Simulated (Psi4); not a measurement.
Excited-state calculation, with input and output: BNH6

BNH6 (B(NH3)H3), computed with TDHF/cc-pVDZ, RHF (Psi4 1.11).

The geometry comes from this level: GFN2-xTB.

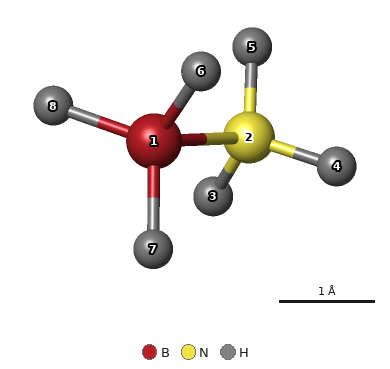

**Figure 1.** The input geometry (ball-and-stick view, seen at a tilt; atoms are numbered from 1 in the order of the input).

**Input file (job.in)**
```python
memory 1.6 GB

molecule molecule1 {
  B     -0.002200     0.002970    -0.830690
  N      0.002130    -0.003040     0.827960
  H     -0.956060     0.034440     1.153510
  H      0.515830     0.807160     1.152720
  H      0.449590    -0.854150     1.146140
  H      1.143350    -0.032090    -1.152840
  H     -0.545010     1.015160    -1.144860
  H     -0.607620    -0.970450    -1.151930
  units angstrom
  symmetry c1
}

set {
  basis cc-pVDZ
  puream true
  scf_type pk
  save_jk true
}

from psi4.driver.procrouting.response.scf_response import tdscf_excitations
e, wfn = energy("hf", return_wfn=True)
states = tdscf_excitations(wfn, states=12, tda=False)
```

Launch command:
```bash
psi4 -i job.in -o job.out -n 1
```

**Log**
```
Psi4 1.11 release

   => Loading Basis Set <=

    Name: CC-PVDZ
    Role: ORBITAL
    Keyword: BASIS

         ---------------------------------------------------------
                                   SCF
                              RHF Reference
                        1 Threads,   1525 MiB Core
         ---------------------------------------------------------

  ==> Geometry <==

    Molecular point group: c1
    Full point group: C1

    Geometry (in Angstrom), charge = 0, multiplicity = 1:

       Center              X                  Y                   Z               Mass
    ------------   -----------------  -----------------  -----------------  -----------------
         B           -0.002383091584     0.003285562520    -0.909617226012    11.009305360000
         N            0.001946908416    -0.002724437480     0.749032773988    14.003074004430
         H           -0.956243091584     0.034755562520     1.074582773988     1.007825032230
         H            0.515646908416     0.807475562520     1.073792773988     1.007825032230
         H            0.449406908416    -0.853834437480     1.067212773988     1.007825032230
         H            1.143166908416    -0.031774437480    -1.231767226012     1.007825032230
         H           -0.545193091584     1.015475562520    -1.223787226012     1.007825032230
         H           -0.607803091584    -0.970134437480    -1.230857226012     1.007825032230

  Running in c1 symmetry.

  Rotational constants: A =      2.49233  B =      0.59387  C =      0.59383 [cm^-1]
  Rotational constants: A =  74718.30480  B =  17803.76318  C =  17802.69842 [MHz]
  Nuclear repulsion =   40.786411378503296

  Charge       = 0
  Multiplicity = 1
  Electrons    = 18
  Nalpha       = 9
  Nbeta        = 9

  ==> Algorithm <==

  SCF Algorithm Type is PK.
  DIIS enabled.
  MOM disabled.
  Fractional occupation disabled.
  Guess Type is SAD.
  Energy threshold   = 1.00e-06
  Density threshold  = 1.00e-06
  Integral threshold = 1.00e-12

  ==> Primary Basis <==

  Basis Set: CC-PVDZ
    Blend: CC-PVDZ
    Number of shells: 30
    Number of basis functions: 58
    Number of Cartesian functions: 60
    Spherical Harmonics?: true
    Max angular momentum: 2

  ==> Integral Setup <==

  Using in-core PK algorithm.
   Calculation information:
      Number of atoms:                   8
      Number of AO shells:              30
      Number of primitives:             74
      Number of atomic orbitals:        60
      Number of basis functions:        58

      Integral cutoff                 1.00e-12
      Number of threads:                 1

  Performing in-core PK
  Using 2929232 doubles for integral storage.
  We computed 108345 shell quartets total.
  Whereas there are 108345 unique shell quartets.

  ==> DiskJK: Disk-Based J/K Matrices <==

    J tasked:                  Yes
    K tasked:                  Yes
    wK tasked:                  No
    Memory [MiB]:             1144
    Schwarz Cutoff:          1E-12

  Minimum eigenvalue in the overlap matrix is 7.7246583873E-03.
  Reciprocal condition number of the overlap matrix is 1.3955313235E-03.
    Using symmetric orthogonalization.

  ==> Pre-Iterations <==

  SCF Guess: Superposition of Atomic Densities via on-the-fly atomic UHF (no occupation information).

   -------------------------
    Irrep   Nso     Nmo
   -------------------------
     A         58      58
   -------------------------
    Total      58      58
   -------------------------

  ==> Iterations <==

                        Total Energy        Delta E     RMS |[F,P]|

   @RHF iter SAD:   -82.01171082267413   -8.20117e+01   0.00000e+00
   @RHF iter   1:   -82.54070949136079   -5.28999e-01   5.91845e-03 DIIS/ADIIS
   @RHF iter   2:   -82.61353836899778   -7.28289e-02   2.05949e-03 DIIS/ADIIS
   @RHF iter   3:   -82.62119091330425   -7.65254e-03   5.71895e-04 DIIS/ADIIS
   @RHF iter   4:   -82.62211132664517   -9.20413e-04   1.78751e-04 DIIS/ADIIS
   @RHF iter   5:   -82.62218089065217   -6.95640e-05   3.17284e-05 DIIS
   @RHF iter   6:   -82.62218546899095   -4.57834e-06   6.02199e-06 DIIS
   @RHF iter   7:   -82.62218562576935   -1.56778e-07   1.14651e-06 DIIS
   @RHF iter   8:   -82.62218563075199   -4.98264e-09   1.79532e-07 DIIS
  Energy and wave function converged.

  ==> Post-Iterations <==

    Orbital Energies [Eh]
    ---------------------

    Doubly Occupied:

       1A    -15.646114     2A     -7.524260     3A     -1.245858
       4A     -0.728716     5A     -0.728568     6A     -0.705561
       7A     -0.507290     8A     -0.412001     9A     -0.411940

    Virtual:

      10A      0.138694    11A      0.217414    12A      0.217429
      13A      0.288443    14A      0.313065    15A      0.313083
      16A      0.317125    17A      0.469763    18A      0.469810
      19A      0.569876    20A      0.667439    21A      0.667614
      22A      0.747273    23A      0.845477    24A      0.845587
      25A      0.848970    26A      0.947772    27A      0.947844
      28A      0.975084    29A      1.011410    30A      1.011530
      31A      1.060224    32A      1.415502    33A      1.415523
      34A      1.513231    35A      1.573554    36A      1.573697
      37A      1.657459    38A      1.668935    39A      1.773923
      40A      1.964966    41A      1.965065    42A      1.997857
      43A      2.071696    44A      2.071962    45A      2.190051
      46A      2.193952    47A      2.194185    48A      2.463068
      49A      2.463257    50A      2.464021    51A      2.619431
      52A      2.619684    53A      2.685144    54A      2.775395
      55A      2.775603    56A      2.974238    57A      3.243335
      58A      3.243726

    Final Occupation by Irrep:
              A
    DOCC [     9 ]
    NA   [     9 ]
    NB   [     9 ]

  @RHF Final Energy:   -82.62218563075199

   => Energetics <=

    Nuclear Repulsion Energy =             40.7864113785032956
    One-Electron Energy =                -190.9965720466721280
    Two-Electron Energy =                  67.5879750374168538
    Total Energy =                        -82.6221856307519857

Computation Completed

Properties will be evaluated at   0.000000,   0.000000,   0.000000 [a0]

Properties computed using the SCF density matrix

 Multipole Moments:

 ------------------------------------------------------------------------------------
     Multipole            Electronic (a.u.)      Nuclear  (a.u.)        Total (a.u.)
 ------------------------------------------------------------------------------------

 L = 1.  Multiply by 2.5417464519 to convert [e a0] to [Debye]
 Dipole X            :          0.0045624            0.0013121            0.0058745
 Dipole Y            :         -0.0067543           -0.0012848           -0.0080391
 Dipole Z            :          1.7302072            0.4239032            2.1541105
 Magnitude           :                                                    2.1541335

 ------------------------------------------------------------------------------------

	total time  =          0 seconds =       0.00 minutes

******************************************************************************************
**********                               WARNING                                **********
**********       The names of excited state variables changed between 1.5       **********
**********     and 1.6. For a quick solution, remove the symmetry specifier     **********
**********   from the variable name. For full details, see 'Notes on Psivars'   **********
**********                        in the documentation.                         **********
******************************************************************************************

         ---------------------------------------------------------
                         TDSCF excitation energies
         ---------------------------------------------------------

  ==> Options <==

     Residual threshold  : 1.0000e-04
     Initial guess       : denominators
     Reference           : RHF
     Solver type         : RPA (Hamiltonian)

  ==> Requested Excitations <==

      12 singlet states with A symmetry

  ==> Seeking the lowest 12 singlet states with A symmetry

                        Generalized Hamiltonian Solver

  ==> Options <==

    Max number of iterations        = 60
    Eigenvector tolerance           = 1.0000e-04
    Max number of expansion vectors = 2400

  => Iterations <=
                              Max[D[value]]     Max[|R|]   # vectors
  HamiltonianSolver iter   1:   4.79020e-01  1.89929e-01     48
  HamiltonianSolver iter   2:   8.29080e-03  7.86267e-02     72
  HamiltonianSolver iter   3:   5.34181e-03  4.43035e-02     96
  HamiltonianSolver iter   4:   3.13320e-04  8.58121e-03    120
  HamiltonianSolver iter   5:   7.46145e-06  1.44533e-03    144
  HamiltonianSolver iter   6:   1.20541e-07  2.35202e-04    152
  HamiltonianSolver iter   7:   2.62822e-09  5.62317e-05    156      Converged

******************************************************************************************
**********                               WARNING                                **********
**********  Length-gauge rotatory strengths are **NOT** gauge-origin invariant  **********
******************************************************************************************

                                    Excitation Energy         Total Energy        Oscillator Strength             Rotatory Strength
     #   Sym: GS->ES (Trans)        au              eV              au          au (length)    au (velocity)    au (length)    au (velocity)
    ---- -------------------- --------------- --------------- --------------- --------------- --------------- --------------- ---------------
     1        A->A (1 A)       0.34267         9.32463        -82.27951        0.0149          0.0158         -0.0001          0.0002
     2        A->A (1 A)       0.34272         9.32598        -82.27946        0.0149          0.0158          0.0001          0.0004
     3        A->A (1 A)       0.39971         10.87669       -82.22247        0.1623          0.1715          0.0010          0.0010
     4        A->A (1 A)       0.42544         11.57682       -82.19675        0.0000          0.0000         -0.0052         -0.0053
     5        A->A (1 A)       0.43674         11.88426       -82.18545        0.0095          0.0074          0.0051          0.0051
     6        A->A (1 A)       0.43675         11.88467       -82.18543        0.0095          0.0074          0.0057          0.0057
     7        A->A (1 A)       0.44185         12.02348       -82.18033        0.0197          0.0155         -0.0004         -0.0003
     8        A->A (1 A)       0.44317         12.05925       -82.17902        0.0607          0.0581         -0.0030         -0.0029
     9        A->A (1 A)       0.44321         12.06038       -82.17897        0.0609          0.0583         -0.0029         -0.0028
     10       A->A (1 A)       0.46339         12.60957       -82.15879        0.0000          0.0000          0.0039          0.0040
     11       A->A (1 A)       0.46514         12.65699       -82.15705        0.0090          0.0077          0.0001          0.0001
     12       A->A (1 A)       0.46518         12.65806       -82.15701        0.0089          0.0076          0.0001          0.0001

Contributing excitations and de-excitations
Only contributions with abs(coeff) > 1.00e-01 will be printed:

Excited State    1 (1 A):   0.34267 au   132.96 nm f = 0.0149
  Sums of squares: Xssq =  1.000370e+00; Yssq =  3.698817e-04; Xssq - Yssq =  1.000000e+00
      9a  ->  10a     0.936644 (87.730%)
      9a  ->  13a    -0.312470 ( 9.764%)

Excited State    2 (1 A):   0.34272 au   132.94 nm f = 0.0149
  Sums of squares: Xssq =  1.000370e+00; Yssq =  3.698918e-04; Xssq - Yssq =  1.000000e+00
      8a  ->  10a     0.936639 (87.729%)
      8a  ->  13a    -0.312456 ( 9.763%)

Excited State    3 (1 A):   0.39971 au   113.99 nm f = 0.1623
  Sums of squares: Xssq =  1.001046e+00; Yssq =  1.045828e-03; Xssq - Yssq =  1.000000e+00
      6a  ->  10a    -0.234039 ( 5.477%)
      7a  ->  10a     0.956191 (91.430%)

Excited State    4 (1 A):   0.42544 au   107.10 nm f = 0.0000
  Sums of squares: Xssq =  1.000198e+00; Yssq =  1.983700e-04; Xssq - Yssq =  1.000000e+00
      8a  ->  11a    -0.613018 (37.579%)
      8a  ->  14a    -0.326728 (10.675%)
      9a  ->  12a    -0.614584 (37.771%)
      9a  ->  15a    -0.327251 (10.709%)

Excited State    5 (1 A):   0.43674 au   104.33 nm f = 0.0095
  Sums of squares: Xssq =  1.000436e+00; Yssq =  4.364225e-04; Xssq - Yssq =  1.000000e+00
      8a  ->  11a    -0.669539 (44.828%)
      8a  ->  13a    -0.107202 ( 1.149%)
      8a  ->  14a    -0.114773 ( 1.317%)
      9a  ->  12a     0.668252 (44.656%)
      9a  ->  13a    -0.121674 ( 1.480%)
      9a  ->  15a     0.113675 ( 1.292%)

Excited State    6 (1 A):   0.43675 au   104.32 nm f = 0.0095
  Sums of squares: Xssq =  1.000436e+00; Yssq =  4.361906e-04; Xssq - Yssq =  1.000000e+00
      8a  ->  12a     0.663901 (44.076%)
      8a  ->  13a     0.118930 ( 1.414%)
      8a  ->  15a     0.113320 ( 1.284%)
      9a  ->  11a     0.674138 (45.446%)
      9a  ->  13a    -0.109547 ( 1.200%)
      9a  ->  14a     0.115533 ( 1.335%)

Excited State    7 (1 A):   0.44185 au   103.12 nm f = 0.0197
  Sums of squares: Xssq =  1.000360e+00; Yssq =  3.598578e-04; Xssq - Yssq =  1.000000e+00
      6a  ->  10a     0.114158 ( 1.303%)
      8a  ->  12a     0.679010 (46.105%)
      8a  ->  15a     0.142855 ( 2.041%)
      9a  ->  11a    -0.667960 (44.617%)
      9a  ->  14a    -0.141894 ( 2.013%)

Excited State    8 (1 A):   0.44317 au   102.81 nm f = 0.0607
  Sums of squares: Xssq =  1.000665e+00; Yssq =  6.651390e-04; Xssq - Yssq =  1.000000e+00
      7a  ->  11a    -0.126708 ( 1.605%)
      8a  ->  11a    -0.126861 ( 1.609%)
      8a  ->  12a     0.108376 ( 1.175%)
      8a  ->  14a     0.101227 ( 1.025%)
      8a  ->  15a    -0.133284 ( 1.776%)
      9a  ->  10a     0.239864 ( 5.753%)
      9a  ->  11a     0.109674 ( 1.203%)
      9a  ->  12a     0.127452 ( 1.624%)
      9a  ->  13a     0.792672 (62.833%)
      9a  ->  14a    -0.133613 ( 1.785%)
      9a  ->  15a    -0.101383 ( 1.028%)
      9a  ->  16a     0.365983 (13.394%)
      9a  ->  19a    -0.140614 ( 1.977%)

Excited State    9 (1 A):   0.44321 au   102.80 nm f = 0.0609
  Sums of squares: Xssq =  1.000666e+00; Yssq =  6.660615e-04; Xssq - Yssq =  1.000000e+00
      7a  ->  12a    -0.127275 ( 1.620%)
      8a  ->  10a    -0.240299 ( 5.774%)
      8a  ->  11a     0.106983 ( 1.145%)
      8a  ->  12a     0.123597 ( 1.528%)
      8a  ->  13a    -0.793284 (62.930%)
      8a  ->  14a    -0.133893 ( 1.793%)
      8a  ->  15a    -0.101834 ( 1.037%)
      8a  ->  16a    -0.366377 (13.423%)
      8a  ->  19a     0.140799 ( 1.982%)
      9a  ->  11a     0.126780 ( 1.607%)
      9a  ->  12a    -0.106956 ( 1.144%)
      9a  ->  14a    -0.101489 ( 1.030%)
      9a  ->  15a     0.133495 ( 1.782%)

Excited State   10 (1 A):   0.46339 au   98.33 nm f = 0.0000
  Sums of squares: Xssq =  1.000313e+00; Yssq =  3.133064e-04; Xssq - Yssq =  1.000000e+00
      8a  ->  11a     0.325731 (10.610%)
      8a  ->  14a    -0.606297 (36.760%)
      8a  ->  15a     0.107919 ( 1.165%)
      9a  ->  12a     0.325296 (10.582%)
      9a  ->  14a    -0.107041 ( 1.146%)
      9a  ->  15a    -0.607540 (36.910%)

Excited State   11 (1 A):   0.46514 au   97.96 nm f = 0.0090
  Sums of squares: Xssq =  1.001270e+00; Yssq =  1.270126e-03; Xssq - Yssq =  1.000000e+00
      6a  ->  11a     0.269504 ( 7.263%)
      7a  ->  11a    -0.897131 (80.484%)
      7a  ->  12a     0.222554 ( 4.953%)

Excited State   12 (1 A):   0.46518 au   97.95 nm f = 0.0089
  Sums of squares: Xssq =  1.001269e+00; Yssq =  1.269485e-03; Xssq - Yssq =  1.000000e+00
      6a  ->  12a     0.269466 ( 7.261%)
      7a  ->  11a    -0.222683 ( 4.959%)
      7a  ->  12a    -0.897139 (80.486%)

******************************************************************************************
**********                               WARNING                                **********
**********       The names of excited state variables changed between 1.5       **********
**********     and 1.6. For a quick solution, remove the symmetry specifier     **********
**********   from the variable name. For full details, see 'Notes on Psivars'   **********
**********                        in the documentation.                         **********
******************************************************************************************

    Psi4 run time: 0:00:03.15
```

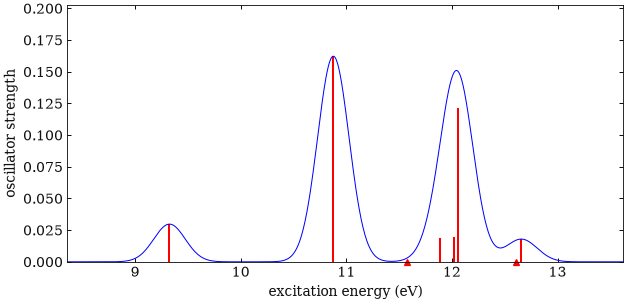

**Figure 2.** Computed excitations as sticks (degenerate states added up, dark ones marked on the axis), with a Gaussian envelope of 0.35 eV full width at half maximum, scaled to the tallest. Of the 12 states the lowest lies at 9.33 eV (f = 0.015); the strongest line is at 10.88 eV, or 114 nm (f = 0.162).

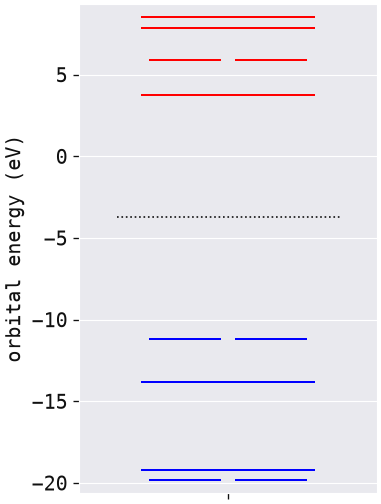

**Figure 3.** Orbital energies near the frontier; the dotted line parts filled from empty levels, and levels within 0.02 eV of each other stand side by side. Highest filled −11.21 eV, lowest empty 3.77 eV, 14.98 eV apart.

**Results in brief**

| quantity | value |
| --- | --- |
| outcome | converged |
| total energy | −82.622186 hartree |
| basis functions | 58 |
| HOMO | −11.21 eV |
| LUMO | 3.77 eV |
| dipole moment | 5.48 D |
| lowest excitation | 9.32 eV |
| hardware | 1 thread of Intel Xeon (Sapphire Rapids), 16 GiB of memory available, shared host |
| wall time | 4.2 s |
| peak memory | 0.25 GiB |
